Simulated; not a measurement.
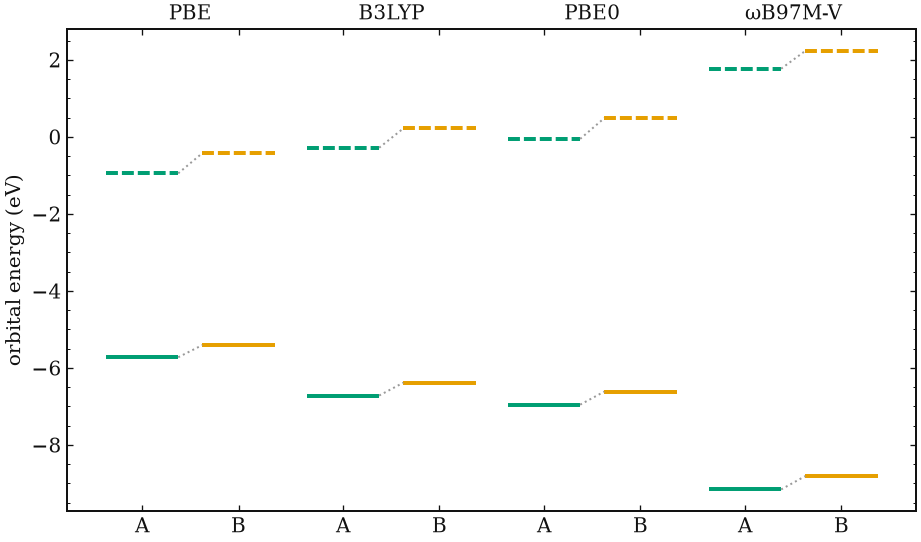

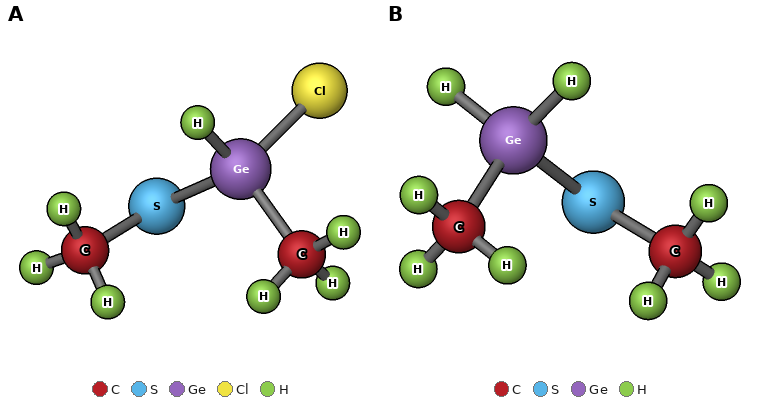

One change: A, C₂H₇ClGeS (SMILES C[S][Ge@@H]([CH3])[Cl]), becomes B, C₂H₈GeS (SMILES C[S][GeH2][CH3]). Cl on Ge is replaced by H. HOMO (solid) and LUMO (dashed) computed in def2-TZVPP at PBE0-D4/def2-TZVP geometries, both minima by their frequencies, gas phase. Empty levels above zero depend strongly on the basis.

> What does the change do to HOMO and LUMO?

PBE: the HOMO rises by 0.32 eV, the LUMO rises by 0.53 eV, and the separation goes from 4.77 to 4.98 eV. B3LYP: the HOMO rises by 0.33 eV, the LUMO rises by 0.50 eV, and the separation goes from 6.43 to 6.60 eV. PBE0: the HOMO rises by 0.34 eV, the LUMO rises by 0.54 eV, and the separation goes from 6.90 to 7.10 eV. ωB97M-V: the HOMO rises by 0.35 eV, the LUMO rises by 0.46 eV, and the separation goes from 10.92 to 11.04 eV.

> Do the functionals agree on the effect?

They agree on the direction for both levels; the HOMO shift lies between 0.32 and 0.35 eV and the LUMO shift between 0.46 and 0.54 eV, while the separations themselves differ by up to 6.1 eV between functionals.

Caveats: one conformer of each flexible molecule.
